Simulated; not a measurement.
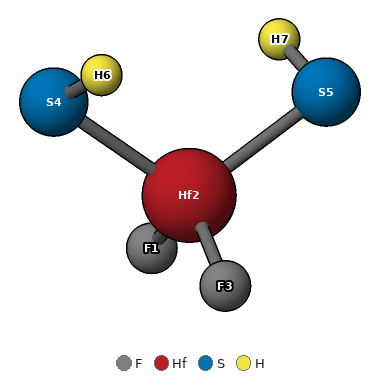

The system is F₂H₂HfS₂, SMILES [F][Hf]([F])([SH])[SH]; the picture shows the reference structure. The first coordinate is: dihedral S4–Hf2–S5–H7; the second: dihedral S5–Hf2–S4–H6. Nothing is relaxed (all other coordinates rigid). The scan uses a 9 × 9 grid; 71 points were computed and 10 follow by symmetry. Points are written as (first, second). Energies: cm⁻¹, counted from the relaxed molecule at the same level. All numbers below come from RKS PBE-D4/def2-TZVP.

Its coordinates:

| atom | x (Å) | y (Å) | z (Å) |
| --- | --- | --- | --- |
| F | -0.1835 | -2.2693 | -0.5991 |
| Hf | 0.2211 | -0.6049 | 0.2381 |
| F | 1.2738 | -0.7563 | 1.8205 |
| S | -1.9524 | 0.4203 | 0.6995 |
| S | 1.5065 | 0.8577 | -1.2438 |
| H | -1.3397 | 1.5111 | 1.2294 |
| H | 0.5355 | 0.7734 | -2.1904 |

Range: dihedral S4–Hf2–S5–H7 from −180 to 140°; dihedral S5–Hf2–S4–H6 from −180 to 140°.

Q: What will the energy surface look like?

A: The lowest grid point is at (−60°, −60°), 0 cm⁻¹ from the relaxed molecule at the same level. Some other grid points that lie below all their computed neighbours, which need not make them true minima: (−60°, 140°) (109 cm⁻¹ higher); (140°, −60°) (109 cm⁻¹ higher); (100°, 140°) (194 cm⁻¹ higher). The highest grid point, (−180°, −180°), lies 1294 cm⁻¹ above the lowest.

```csv
"dihedral S5–Hf2–S4–H6 ↓, dihedral S4–Hf2–S5–H7 →",−180,−140,−100,−60,−20,20,60,100,140
140,763,768,294,109,507,834,531,195,336
100,284,441,349,166,240,435,435,300,195
60,577,523,418,450,646,629,472,435,531
20,1155,871,430,573,1223,1211,629,435,834
−20,981,865,303,226,871,1222,646,240,507
−60,337,477,222,0,226,573,450,166,109
−100,315,390,331,223,303,430,418,349,294
−140,967,711,390,477,865,871,523,441,769
−180,1294,967,315,337,981,1155,577,284,763
```

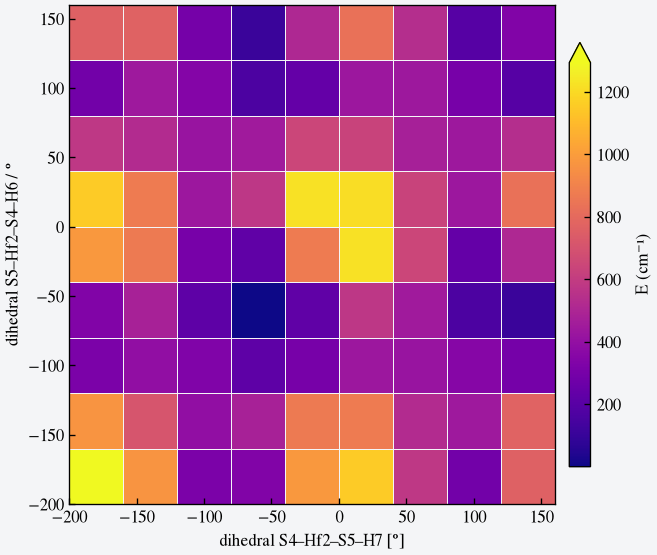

In the figure: one coloured cell a grid point, one colour for all values above the top of the scale.

Each point was launched as `dft run input.yaml --threads 1 --pin off --max-ram 2560MiB --backend cpu --events-out ev --progress --plain --runs-dir out`. Time for the 71 points that were run: 9.9 min on 1 thread of Arm Neoverse V2, on a shared host.
